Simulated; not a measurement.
CH₃AsCuN (Cu(AsH3)(CN))

Input

```
crystal:
  periodic: [false, false, false]
  atoms:
    - {symbol: Cu, position_ang: [-0.000816, -0.008990, -0.948839]}
    - {symbol: As, position_ang: [-0.007801, -0.031220, 1.377938]}
    - {symbol: H, position_ang: [0.541534, -1.222472, 2.132188]}
    - {symbol: H, position_ang: [-1.316944, 0.095197, 2.126280]}
    - {symbol: H, position_ang: [0.752599, 1.045292, 2.121524]}
    - {symbol: C, position_ang: [0.012070, 0.043207, -2.821887]}
    - {symbol: N, position_ang: [0.019347, 0.078986, -3.987203]}
basis:
  gaussian: {orbitals: def2-TZVP, initial_orbitals: start.molden}
hamiltonian: {xc: pbe0, dispersion: d4}
scf: {omitted_lower_state_checks: [starts]}
output: {orbitals: {seedname: orbitals}}
```

Command:

```sh
dft run in.yaml --threads 4 --pin off --events-out ev --progress --plain --max-ram 3916MiB
```

Geometry: B3LYP-D4/def2-SVP.

Computed with RKS PBE0-D4/def2-TZVP.

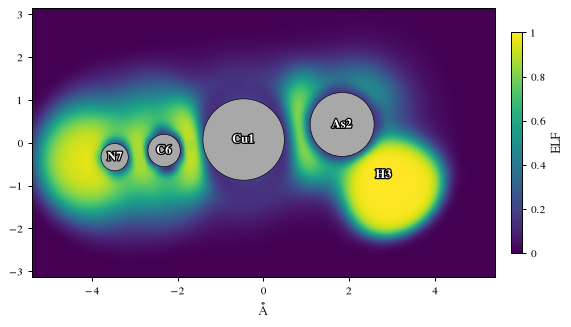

Figure 1. Electron localisation function on the plane of atoms Cu1, As2 and H3. Grey discs cover the atomic cores.

> Interpret the plot.

The plane passes through Cu, As, H, C and N nuclei. C–N (1.17 Å): the ELF peaks at about 0.85 between the atoms (a short, multiple covalent bond). C–Cu (1.87 Å): the ELF peaks at about 0.85 in the valence shell of C, 0.5 Å from its nucleus, and is about 0.30 at the midpoint. Cu–As (2.33 Å): the ELF peaks at about 0.80 between the atoms. As–H (1.51 Å): the ELF climbs to about 1 towards the hydrogen, as it does in any bond to H. The ELF also peaks beside N7, away from the bonds: lone-pair regions.

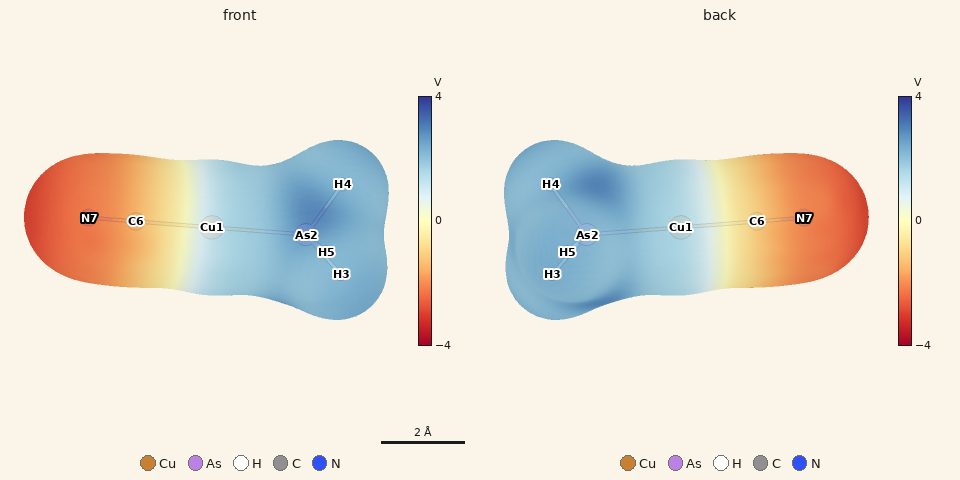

Figure 2. The electrostatic potential painted on the density surface at 0.004 e/bohr³, seen from the front and from behind; red is negative and blue positive.

> Which sites attract a positive test charge, and which a negative one?

A positive charge is drawn to the negative regions and a negative charge to the positive ones. The most negative region (about −2.9 V) lies over N7, the most positive (about +2.9 V) over As2. N7 is a likely acceptor of a hydrogen bond.

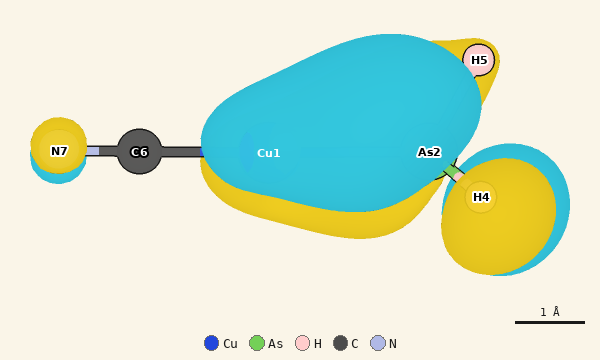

Figure 3. One frontier orbital at ±0.1 Å⁻³ᐟ² (yellow and cyan are the two phases), seen from one side.

> Which orbital is it: HOMO or LUMO?

The LUMO, at −1.27 eV. Its weight (Hirshfeld) is mainly on As2 (about 45 %), Cu1 (about 20 %), H3 (about 10 %), H4 (about 10 %) and H5 (about 5 %).

Cost: the PBE0-D4/def2-TZVP single point behind this (7 atoms in its input) took 2.8 s on 4 threads of Arm Neoverse V2. The host was shared, and the program was a development build.
